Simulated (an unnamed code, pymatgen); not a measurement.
# An unknown phase: cell and symmetry from its lines

Radiation: Cu Kα1 X-rays, λ = 1.54056 Å. One phase. Its formula is Zn3InN. Its calculated density is 7.17 g/cm³.

Simulated with pymatgen: kinematic powder X-ray diffraction, neutral independent atoms without anomalous dispersion, Lorentz-polarisation factor of an unpolarised beam without monochromator; isotropic B of 0.58 Å² (In), 0.82 Å² (Zn) and 1.33 Å² (N). Listed are lines of intensity 2 or more between 5° and 120°.

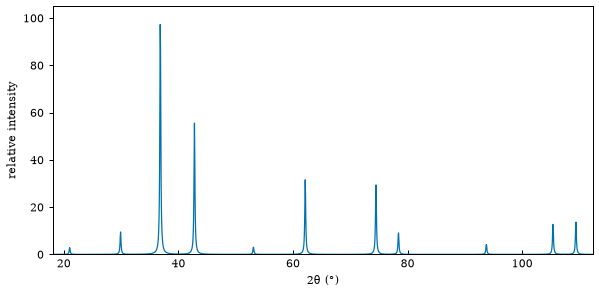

| 2θ (°) | I |
| --- | --- |
| 21.026 | 3.0 |
| 29.907 | 9.5 |
| 36.846 | 100.0 |
| 42.805 | 55.5 |
| 53.094 | 3.2 |
| 62.138 | 31.6 |
| 74.479 | 30.3 |
| 78.404 | 9.5 |
| 93.745 | 4.4 |
| 105.371 | 13.2 |
| 109.369 | 14.1 |

Find the lattice, the cell and the symmetry.

Take 1/d² = (2 sin θ/λ)² for each line. The values are whole multiples N of one number, 0.056109 Å⁻², so the metric is cubic with N = h² + k² + l².

```
 2θ (°)  1/d² (Å⁻²)   N  hkl  a = d√N (Å)
 21.026     0.05611   1  100       4.2217
 29.907     0.11222   2  110       4.2217
 36.846     0.16833   3  111       4.2216
 42.805     0.22444   4  200       4.2217
 53.094     0.33666   6  211       4.2217
 62.138     0.44887   8  220       4.2217
 74.479     0.61720  11  311       4.2217
 78.404     0.67331  12  222       4.2217
 93.745     0.89774  16  400       4.2217
105.371     1.06607  19  331       4.2217
109.369     1.12218  20  420       4.2217
```

Cell: a = 4.2217 Å; volume 75.2 Å³.

In the true structure no condition holds for general hkl: the lattice is primitive. The space group sets no further condition on zones or rows. Absences alone leave P23, Pm-3, P432, P-43m and Pm-3m; intensities must choose among them.

Z = ρV/(1.6605 M) = 7.17 × 75.2/(1.6605 × 325.05) = 1.00, so Z = 1.

The pattern was computed from this structure, Zn3InN, Pm-3m (no. 221):

```
site  atom    x    y    z
  1a    In    0    0    0
  3c    Zn    0  1/2  1/2
  1b     N  1/2  1/2  1/2
```

The structure is made up (other elements in a known structure type) and was relaxed with DFT (PBEsol) in that symmetry; it need not be stable.

What the underlying runs cost (Zn3InN), all on 4 threads of AMD EPYC 9R14 (Zen 4), shared host:

| program | run | level | atoms | k-mesh | cutoff | wall time |
| --- | --- | --- | --- | --- | --- | --- |
| pymatgen | X-ray powder pattern | – | – | – | – | 1.4 s |
| unnamed code | cell relaxation | PBEsol | 5 | 7×7×7 | 420 eV | 4.1 s |

[Logs are printed without paths, hosts, clocks, repeated set-up lines and the standing remarks that a program may print on its own settings, such as how far it seeks lower states.]

[A formula made up here can match a known compound.]
